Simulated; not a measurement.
# CH₄AlF₂N: molecular dynamics (part 1 of 4)

- system: CH₄AlF₂N
- method: UKS BLYP/6-31G*

It belongs to a series of runs on one base structure; here: dynamics from the highest image of the converged band. Figures and captions count atoms from 1; the log counts them from 0 in places.

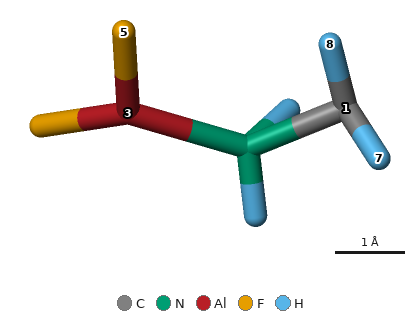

**Figure 1.** The input geometry (stick view, seen at a tilt; atoms are numbered from 1 in the order of the input). Sticks mark near contacts. Bond lengths as drawn: Al–F 1.67 Å, Al–N 1.90 Å, C–H 1.10 Å, C–N 1.63 Å and H–N 1.03 to 1.11 Å.

Input:
```yaml
crystal:
  periodic: [false, false, false]
  atoms:
    - { symbol: C, position_ang: [0.309236, -1.443079, 0.605751] }
    - { symbol: "N", position_ang: [-0.439554, -0.010767, 0.40639] }
    - { symbol: Al, position_ang: [0.03212, 1.40993, -0.758103] }
    - { symbol: F, position_ang: [-1.168824, 2.435976, -1.2936] }
    - { symbol: F, position_ang: [1.391461, 1.167246, -1.689744] }
    - { symbol: H, position_ang: [-1.02798, -0.90467, 0.10546] }
    - { symbol: H, position_ang: [0.86281, -1.431626, 1.555784] }
    - { symbol: H, position_ang: [0.991568, -1.537953, -0.249943] }
    - { symbol: H, position_ang: [-0.862335, 0.268645, 1.300905] }
magnetization:
  spin_polarized: true
basis:
  gaussian: { orbitals: "6-31G*" }
hamiltonian:
  xc: blyp
md:
  timestep: 0.5
  n_steps: 200
  ensemble: nve
  temperature: 300.0
  initial_velocities: maxwell_boltzmann
  seed: 8166
```

Hardware: 2 threads of Arm Neoverse V2, 128 GiB of memory available, shared host.

Launch command:
```bash
dft run input.yaml --threads 2 --pin off --max-ram 3072MiB --backend cpu --events-out ev --progress --plain --runs-dir out
```

Log:
```
Engine: dft, aarch64-unknown-linux-gnu
Functional definition: BLYP
  parameter beta = 0.0042
  parameter a = 0.04918
  parameter b = 0.132
  parameter c = 0.2533
  parameter d = 0.349
  exchange = b88_x(beta = beta)
  correlation = lyp_c(a = a, b = b, c = c, d = d)
983 factors; their error is unknown
mean field evaluation 1: about -14608.3467 eV, gradient 5.6e1 eV
mean field evaluation 2: about -14550.0706 eV, gradient 1.1e2 eV
mean field evaluation 4: about -14617.2565 eV, gradient 2.5e1 eV
mean field evaluation 8: about -14621.5454 eV, gradient 4.6e-1 eV
mean field evaluation 16: about -14621.4946 eV, gradient 3.0e-3 eV
mean field evaluation 32: about -14621.2448 eV, gradient 2.2e0 eV
mean field -14621.49458358 eV, -537.3300151414 hartree, gradient 9.7e-6 eV, S^2 0.000000; 3 other end points of the search recorded, 0 dependent functions left out
the calculation of the forces begins
reference -14621.49493074 eV, -537.3300278993 hartree; 24, 24 occupied and 63, 63 virtual orbitals, 983 factors
md step     0: t =     0.00 fs  T =   300.0 K  F+E_penalty+E_count = -14621.49458358 eV  E_kin = 0.271446 eV  conserved = -14621.22313758 eV  (93 SCF iters)
these checks for a lower state are left out or cut short: starts, cluster_reference, orbital_swaps, neighbouring_geometries, increment
983 factors; their error is unknown
mean field -14621.48529040 eV, -537.3296736234 hartree, gradient 1.1e-5 eV, S^2 0.000000; 0 other end points of the search recorded, 0 dependent functions left out
the calculation of the forces begins
reference -14621.48563773 eV, -537.3296863877 hartree; 24, 24 occupied and 63, 63 virtual orbitals, 983 factors
md step     1: t =     0.50 fs  T =   290.0 K  F+E_penalty+E_count = -14621.48529040 eV  E_kin = 0.262433 eV  conserved = -14621.22285697 eV  (39 SCF iters)
[... from here on the SCF iterations and repeated set-up lines of each step are left out, up to the last step ...]
md step     2: t =     1.00 fs  T =   263.6 K  F+E_penalty+E_count = -14621.46091118 eV  E_kin = 0.238553 eV  conserved = -14621.22235858 eV  (39 SCF iters)
md step     3: t =     1.50 fs  T =   228.9 K  F+E_penalty+E_count = -14621.42895620 eV  E_kin = 0.207134 eV  conserved = -14621.22182191 eV  (39 SCF iters)
md step     4: t =     2.00 fs  T =   194.9 K  F+E_penalty+E_count = -14621.39774559 eV  E_kin = 0.176365 eV  conserved = -14621.22138040 eV  (39 SCF iters)
md step     5: t =     2.50 fs  T =   169.2 K  F+E_penalty+E_count = -14621.37423277 eV  E_kin = 0.153119 eV  conserved = -14621.22111415 eV  (39 SCF iters)
md step     6: t =     3.00 fs  T =   156.5 K  F+E_penalty+E_count = -14621.36264916 eV  E_kin = 0.141589 eV  conserved = -14621.22106014 eV  (38 SCF iters)
md step     7: t =     3.50 fs  T =   157.6 K  F+E_penalty+E_count = -14621.36385775 eV  E_kin = 0.142635 eV  conserved = -14621.22122245 eV  (39 SCF iters)
md step     8: t =     4.00 fs  T =   169.9 K  F+E_penalty+E_count = -14621.37528650 eV  E_kin = 0.153714 eV  conserved = -14621.22157247 eV  (39 SCF iters)
md step     9: t =     4.50 fs  T =   187.2 K  F+E_penalty+E_count = -14621.39144523 eV  E_kin = 0.169408 eV  conserved = -14621.22203735 eV  (38 SCF iters)
md step    10: t =     5.00 fs  T =   201.9 K  F+E_penalty+E_count = -14621.40517089 eV  E_kin = 0.182683 eV  conserved = -14621.22248833 eV  (38 SCF iters)
md step    11: t =     5.50 fs  T =   206.6 K  F+E_penalty+E_count = -14621.40972954 eV  E_kin = 0.186980 eV  conserved = -14621.22274911 eV  (38 SCF iters)
md step    12: t =     6.00 fs  T =   197.7 K  F+E_penalty+E_count = -14621.40156381 eV  E_kin = 0.178912 eV  conserved = -14621.22265226 eV  (38 SCF iters)
md step    13: t =     6.50 fs  T =   177.5 K  F+E_penalty+E_count = -14621.38273976 eV  E_kin = 0.160587 eV  conserved = -14621.22215315 eV  (38 SCF iters)
md step    14: t =     7.00 fs  T =   154.7 K  F+E_penalty+E_count = -14621.36140671 eV  E_kin = 0.139978 eV  conserved = -14621.22142859 eV  (38 SCF iters)
md step    15: t =     7.50 fs  T =   141.6 K  F+E_penalty+E_count = -14621.34893875 eV  E_kin = 0.128108 eV  conserved = -14621.22083097 eV  (38 SCF iters)
md step    16: t =     8.00 fs  T =   148.0 K  F+E_penalty+E_count = -14621.35460271 eV  E_kin = 0.133946 eV  conserved = -14621.22065651 eV  (37 SCF iters)
md step    17: t =     8.50 fs  T =   177.1 K  F+E_penalty+E_count = -14621.38116067 eV  E_kin = 0.160243 eV  conserved = -14621.22091767 eV  (36 SCF iters)
md step    18: t =     9.00 fs  T =   224.7 K  F+E_penalty+E_count = -14621.42466058 eV  E_kin = 0.203309 eV  conserved = -14621.22135165 eV  (36 SCF iters)
md step    19: t =     9.50 fs  T =   283.7 K  F+E_penalty+E_count = -14621.47832716 eV  E_kin = 0.256693 eV  conserved = -14621.22163419 eV  (36 SCF iters)
md step    20: t =    10.00 fs  T =   349.2 K  F+E_penalty+E_count = -14621.53751572 eV  E_kin = 0.315948 eV  conserved = -14621.22156763 eV  (36 SCF iters)
md step    21: t =    10.50 fs  T =   421.9 K  F+E_penalty+E_count = -14621.60290729 eV  E_kin = 0.381786 eV  conserved = -14621.22112170 eV  (35 SCF iters)
md step    22: t =    11.00 fs  T =   509.3 K  F+E_penalty+E_count = -14621.68119221 eV  E_kin = 0.460814 eV  conserved = -14621.22037870 eV  (33 SCF iters)
md step    23: t =    11.50 fs  T =   623.8 K  F+E_penalty+E_count = -14621.78394860 eV  E_kin = 0.564466 eV  conserved = -14621.21948260 eV  (33 SCF iters)
md step    24: t =    12.00 fs  T =   781.3 K  F+E_penalty+E_count = -14621.92552189 eV  E_kin = 0.706893 eV  conserved = -14621.21862869 eV  (34 SCF iters)
md step    25: t =    12.50 fs  T =   997.0 K  F+E_penalty+E_count = -14622.12015274 eV  E_kin = 0.902074 eV  conserved = -14621.21807862 eV  (34 SCF iters)
md step    26: t =    13.00 fs  T =  1282.1 K  F+E_penalty+E_count = -14622.37819410 eV  E_kin = 1.160042 eV  conserved = -14621.21815219 eV  (33 SCF iters)
md step    27: t =    13.50 fs  T =  1638.4 K  F+E_penalty+E_count = -14622.70155719 eV  E_kin = 1.482437 eV  conserved = -14621.21911979 eV  (32 SCF iters)
md step    28: t =    14.00 fs  T =  2054.3 K  F+E_penalty+E_count = -14623.07980189 eV  E_kin = 1.858813 eV  conserved = -14621.22098872 eV  (32 SCF iters)
md step    29: t =    14.50 fs  T =  2504.6 K  F+E_penalty+E_count = -14623.48959379 eV  E_kin = 2.266203 eV  conserved = -14621.22339068 eV  (33 SCF iters)
md step    30: t =    15.00 fs  T =  2954.4 K  F+E_penalty+E_count = -14623.89902127 eV  E_kin = 2.673174 eV  conserved = -14621.22584736 eV  (32 SCF iters)
md step    31: t =    15.50 fs  T =  3365.9 K  F+E_penalty+E_count = -14624.27376938 eV  E_kin = 3.045558 eV  conserved = -14621.22821098 eV  (32 SCF iters)
md step    32: t =    16.00 fs  T =  3702.2 K  F+E_penalty+E_count = -14624.58034167 eV  E_kin = 3.349835 eV  conserved = -14621.23050674 eV  (32 SCF iters)
md step    33: t =    16.50 fs  T =  3929.6 K  F+E_penalty+E_count = -14624.78789018 eV  E_kin = 3.555586 eV  conserved = -14621.23230423 eV  (32 SCF iters)
md step    34: t =    17.00 fs  T =  4024.8 K  F+E_penalty+E_count = -14624.87456052 eV  E_kin = 3.641715 eV  conserved = -14621.23284552 eV  (32 SCF iters)
md step    35: t =    17.50 fs  T =  3983.3 K  F+E_penalty+E_count = -14624.83604082 eV  E_kin = 3.604143 eV  conserved = -14621.23189741 eV  (31 SCF iters)
md step    36: t =    18.00 fs  T =  3820.8 K  F+E_penalty+E_count = -14624.68709628 eV  E_kin = 3.457139 eV  conserved = -14621.22995735 eV  (31 SCF iters)
md step    37: t =    18.50 fs  T =  3566.1 K  F+E_penalty+E_count = -14624.45437604 eV  E_kin = 3.226653 eV  conserved = -14621.22772347 eV  (31 SCF iters)
md step    38: t =    19.00 fs  T =  3251.1 K  F+E_penalty+E_count = -14624.16734219 eV  E_kin = 2.941697 eV  conserved = -14621.22564511 eV  (31 SCF iters)
md step    39: t =    19.50 fs  T =  2905.4 K  F+E_penalty+E_count = -14623.85274551 eV  E_kin = 2.628842 eV  conserved = -14621.22390370 eV  (32 SCF iters)
md step    40: t =    20.00 fs  T =  2553.1 K  F+E_penalty+E_count = -14623.53267917 eV  E_kin = 2.310140 eV  conserved = -14621.22253918 eV  (32 SCF iters)
md step    41: t =    20.50 fs  T =  2213.5 K  F+E_penalty+E_count = -14623.22435126 eV  E_kin = 2.002817 eV  conserved = -14621.22153436 eV  (33 SCF iters)
md step    42: t =    21.00 fs  T =  1900.5 K  F+E_penalty+E_count = -14622.94042060 eV  E_kin = 1.719577 eV  conserved = -14621.22084364 eV  (33 SCF iters)
md step    43: t =    21.50 fs  T =  1623.7 K  F+E_penalty+E_count = -14622.68953348 eV  E_kin = 1.469114 eV  conserved = -14621.22041992 eV  (34 SCF iters)
md step    44: t =    22.00 fs  T =  1388.8 K  F+E_penalty+E_count = -14622.47683251 eV  E_kin = 1.256605 eV  conserved = -14621.22022709 eV  (35 SCF iters)
md step    45: t =    22.50 fs  T =  1198.1 K  F+E_penalty+E_count = -14622.30430946 eV  E_kin = 1.084069 eV  conserved = -14621.22024055 eV  (35 SCF iters)
md step    46: t =    23.00 fs  T =  1050.6 K  F+E_penalty+E_count = -14622.17103054 eV  E_kin = 0.950593 eV  conserved = -14621.22043776 eV  (35 SCF iters)
md step    47: t =    23.50 fs  T =   942.3 K  F+E_penalty+E_count = -14622.07340133 eV  E_kin = 0.852621 eV  conserved = -14621.22078010 eV  (35 SCF iters)
md step    48: t =    24.00 fs  T =   867.1 K  F+E_penalty+E_count = -14622.00572670 eV  E_kin = 0.784530 eV  conserved = -14621.22119702 eV  (36 SCF iters)
md step    49: t =    24.50 fs  T =   817.5 K  F+E_penalty+E_count = -14621.96129033 eV  E_kin = 0.739708 eV  conserved = -14621.22158204 eV  (36 SCF iters)
md step    50: t =    25.00 fs  T =   787.1 K  F+E_penalty+E_count = -14621.93399125 eV  E_kin = 0.712179 eV  conserved = -14621.22181196 eV  (36 SCF iters)
md step    51: t =    25.50 fs  T =   771.9 K  F+E_penalty+E_count = -14621.92019504 eV  E_kin = 0.698395 eV  conserved = -14621.22179985 eV  (44 SCF iters)
md step    52: t =    26.00 fs  T =   771.9 K  F+E_penalty+E_count = -14621.91997640 eV  E_kin = 0.698412 eV  conserved = -14621.22156440 eV  (36 SCF iters)
md step    53: t =    26.50 fs  T =   790.8 K  F+E_penalty+E_count = -14621.93679043 eV  E_kin = 0.715546 eV  conserved = -14621.22124456 eV  (36 SCF iters)
md step    54: t =    27.00 fs  T =   833.8 K  F+E_penalty+E_count = -14621.97542870 eV  E_kin = 0.754422 eV  conserved = -14621.22100685 eV  (36 SCF iters)
md step    55: t =    27.50 fs  T =   904.9 K  F+E_penalty+E_count = -14622.03963006 eV  E_kin = 0.818729 eV  conserved = -14621.22090143 eV  (35 SCF iters)
md step    56: t =    28.00 fs  T =  1006.3 K  F+E_penalty+E_count = -14622.13137472 eV  E_kin = 0.910556 eV  conserved = -14621.22081846 eV  (34 SCF iters)
md step    57: t =    28.50 fs  T =  1140.4 K  F+E_penalty+E_count = -14622.25245488 eV  E_kin = 1.031845 eV  conserved = -14621.22060979 eV  (34 SCF iters)
md step    58: t =    29.00 fs  T =  1311.1 K  F+E_penalty+E_count = -14622.40661132 eV  E_kin = 1.186342 eV  conserved = -14621.22026908 eV  (34 SCF iters)
md step    59: t =    29.50 fs  T =  1524.8 K  F+E_penalty+E_count = -14622.59971880 eV  E_kin = 1.379690 eV  conserved = -14621.22002836 eV  (33 SCF iters)
md step    60: t =    30.00 fs  T =  1786.2 K  F+E_penalty+E_count = -14622.83657426 eV  E_kin = 1.616196 eV  conserved = -14621.22037809 eV  (33 SCF iters)
md step    61: t =    30.50 fs  T =  2091.0 K  F+E_penalty+E_count = -14623.11402957 eV  E_kin = 1.891962 eV  conserved = -14621.22206801 eV  (33 SCF iters)
md step    62: t =    31.00 fs  T =  2414.5 K  F+E_penalty+E_count = -14623.41070827 eV  E_kin = 2.184686 eV  conserved = -14621.22602197 eV  (32 SCF iters)
md step    63: t =    31.50 fs  T =  2699.7 K  F+E_penalty+E_count = -14623.67540359 eV  E_kin = 2.442736 eV  conserved = -14621.23266785 eV  (32 SCF iters)
md step    64: t =    32.00 fs  T =  2857.6 K  F+E_penalty+E_count = -14623.82531657 eV  E_kin = 2.585632 eV  conserved = -14621.23968420 eV  (31 SCF iters)
md step    65: t =    32.50 fs  T =  2815.3 K  F+E_penalty+E_count = -14623.78615508 eV  E_kin = 2.547339 eV  conserved = -14621.23881594 eV  (31 SCF iters)
md step    66: t =    33.00 fs  T =  2635.0 K  F+E_penalty+E_count = -14623.60606031 eV  E_kin = 2.384161 eV  conserved = -14621.22189903 eV  (31 SCF iters)
md step    67: t =    33.50 fs  T =  2575.4 K  F+E_penalty+E_count = -14623.53531229 eV  E_kin = 2.330275 eV  conserved = -14621.20503772 eV  (31 SCF iters)
md step    68: t =    34.00 fs  T =  2846.0 K  F+E_penalty+E_count = -14623.79163893 eV  E_kin = 2.575125 eV  conserved = -14621.21651433 eV  (31 SCF iters)
md step    69: t =    34.50 fs  T =  3299.9 K  F+E_penalty+E_count = -14624.22564696 eV  E_kin = 2.985814 eV  conserved = -14621.23983247 eV  (31 SCF iters)
md step    70: t =    35.00 fs  T =  3613.3 K  F+E_penalty+E_count = -14624.51638647 eV  E_kin = 3.269348 eV  conserved = -14621.24703849 eV  (31 SCF iters)
md step    71: t =    35.50 fs  T =  3638.1 K  F+E_penalty+E_count = -14624.53237461 eV  E_kin = 3.291798 eV  conserved = -14621.24057687 eV  (31 SCF iters)
md step    72: t =    36.00 fs  T =  3430.4 K  F+E_penalty+E_count = -14624.33559685 eV  E_kin = 3.103900 eV  conserved = -14621.23169685 eV  (31 SCF iters)
md step    73: t =    36.50 fs  T =  3107.7 K  F+E_penalty+E_count = -14624.03735265 eV  E_kin = 2.811870 eV  conserved = -14621.22548289 eV  (31 SCF iters)
md step    74: t =    37.00 fs  T =  2760.4 K  F+E_penalty+E_count = -14623.72005096 eV  E_kin = 2.497636 eV  conserved = -14621.22241540 eV  (31 SCF iters)
md step    75: t =    37.50 fs  T =  2434.9 K  F+E_penalty+E_count = -14623.42459153 eV  E_kin = 2.203112 eV  conserved = -14621.22147999 eV  (32 SCF iters)
md step    76: t =    38.00 fs  T =  2145.2 K  F+E_penalty+E_count = -14623.16251626 eV  E_kin = 1.940992 eV  conserved = -14621.22152430 eV  (33 SCF iters)
md step    77: t =    38.50 fs  T =  1890.0 K  F+E_penalty+E_count = -14622.93184971 eV  E_kin = 1.710108 eV  conserved = -14621.22174146 eV  (34 SCF iters)
md step    78: t =    39.00 fs  T =  1665.4 K  F+E_penalty+E_count = -14622.72862677 eV  E_kin = 1.506858 eV  conserved = -14621.22176889 eV  (34 SCF iters)
md step    79: t =    39.50 fs  T =  1470.5 K  F+E_penalty+E_count = -14622.55215033 eV  E_kin = 1.330573 eV  conserved = -14621.22157776 eV  (35 SCF iters)
md step    80: t =    40.00 fs  T =  1308.6 K  F+E_penalty+E_count = -14622.40536991 eV  E_kin = 1.184083 eV  conserved = -14621.22128696 eV  (35 SCF iters)
md step    81: t =    40.50 fs  T =  1184.8 K  F+E_penalty+E_count = -14622.29301177 eV  E_kin = 1.071994 eV  conserved = -14621.22101733 eV  (34 SCF iters)
md step    82: t =    41.00 fs  T =  1103.9 K  F+E_penalty+E_count = -14622.21962051 eV  E_kin = 0.998793 eV  conserved = -14621.22082776 eV  (34 SCF iters)
md step    83: t =    41.50 fs  T =  1069.6 K  F+E_penalty+E_count = -14622.18852210 eV  E_kin = 0.967803 eV  conserved = -14621.22071922 eV  (35 SCF iters)
md step    84: t =    42.00 fs  T =  1084.2 K  F+E_penalty+E_count = -14622.20168041 eV  E_kin = 0.981005 eV  conserved = -14621.22067495 eV  (35 SCF iters)
md step    85: t =    42.50 fs  T =  1148.5 K  F+E_penalty+E_count = -14622.25990012 eV  E_kin = 1.039208 eV  conserved = -14621.22069209 eV  (34 SCF iters)
md step    86: t =    43.00 fs  T =  1262.3 K  F+E_penalty+E_count = -14622.36291258 eV  E_kin = 1.142124 eV  conserved = -14621.22078835 eV  (34 SCF iters)
md step    87: t =    43.50 fs  T =  1423.8 K  F+E_penalty+E_count = -14622.50925805 eV  E_kin = 1.288271 eV  conserved = -14621.22098690 eV  (34 SCF iters)
md step    88: t =    44.00 fs  T =  1630.0 K  F+E_penalty+E_count = -14622.69615738 eV  E_kin = 1.474841 eV  conserved = -14621.22131630 eV  (33 SCF iters)
md step    89: t =    44.50 fs  T =  1876.0 K  F+E_penalty+E_count = -14622.91933457 eV  E_kin = 1.697459 eV  conserved = -14621.22187560 eV  (33 SCF iters)
md step    90: t =    45.00 fs  T =  2153.8 K  F+E_penalty+E_count = -14623.17178690 eV  E_kin = 1.948776 eV  conserved = -14621.22301072 eV  (32 SCF iters)
md step    91: t =    45.50 fs  T =  2446.3 K  F+E_penalty+E_count = -14623.43899938 eV  E_kin = 2.213457 eV  conserved = -14621.22554261 eV  (32 SCF iters)
md step    92: t =    46.00 fs  T =  2715.3 K  F+E_penalty+E_count = -14623.68765835 eV  E_kin = 2.456880 eV  conserved = -14621.23077852 eV  (32 SCF iters)
md step    93: t =    46.50 fs  T =  2884.0 K  F+E_penalty+E_count = -14623.84905267 eV  E_kin = 2.609465 eV  conserved = -14621.23958816 eV  (31 SCF iters)
md step    94: t =    47.00 fs  T =  2833.4 K  F+E_penalty+E_count = -14623.81302107 eV  E_kin = 2.563708 eV  conserved = -14621.24931289 eV  (31 SCF iters)
md step    95: t =    47.50 fs  T =  2463.6 K  F+E_penalty+E_count = -14623.47806384 eV  E_kin = 2.229130 eV  conserved = -14621.24893381 eV  (31 SCF iters)
md step    96: t =    48.00 fs  T =  1862.1 K  F+E_penalty+E_count = -14622.91038957 eV  E_kin = 1.684844 eV  conserved = -14621.22554591 eV  (31 SCF iters)
md step    97: t =    48.50 fs  T =  1417.0 K  F+E_penalty+E_count = -14622.48057766 eV  E_kin = 1.282114 eV  conserved = -14621.19846340 eV  (31 SCF iters)
md step    98: t =    49.00 fs  T =  1496.9 K  F+E_penalty+E_count = -14622.56217488 eV  E_kin = 1.354384 eV  conserved = -14621.20779114 eV  (31 SCF iters)
md step    99: t =    49.50 fs  T =  1988.7 K  F+E_penalty+E_count = -14623.03403404 eV  E_kin = 1.799403 eV  conserved = -14621.23463080 eV  (32 SCF iters)
md step   100: t =    50.00 fs  T =  2494.0 K  F+E_penalty+E_count = -14623.50105966 eV  E_kin = 2.256631 eV  conserved = -14621.24442854 eV  (32 SCF iters)
md step   101: t =    50.50 fs  T =  2789.1 K  F+E_penalty+E_count = -14623.76361523 eV  E_kin = 2.523611 eV  conserved = -14621.24000454 eV  (31 SCF iters)
md step   102: t =    51.00 fs  T =  2877.1 K  F+E_penalty+E_count = -14623.83644777 eV  E_kin = 2.603247 eV  conserved = -14621.23320045 eV  (32 SCF iters)
md step   103: t =    51.50 fs  T =  2835.3 K  F+E_penalty+E_count = -14623.79402101 eV  E_kin = 2.565476 eV  conserved = -14621.22854479 eV  (33 SCF iters)
md step   104: t =    52.00 fs  T =  2727.6 K  F+E_penalty+E_count = -14623.69413590 eV  E_kin = 2.468024 eV  conserved = -14621.22611215 eV  (32 SCF iters)
md step   105: t =    52.50 fs  T =  2589.4 K  F+E_penalty+E_count = -14623.56799739 eV  E_kin = 2.342963 eV  conserved = -14621.22503488 eV  (32 SCF iters)
```

Time and hardware: the BLYP/6-31G* dynamics run behind this (9 atoms in its input) took 8.4 min on 2 threads of Arm Neoverse V2. The machine was shared, so the time is rough. The program was a development build.
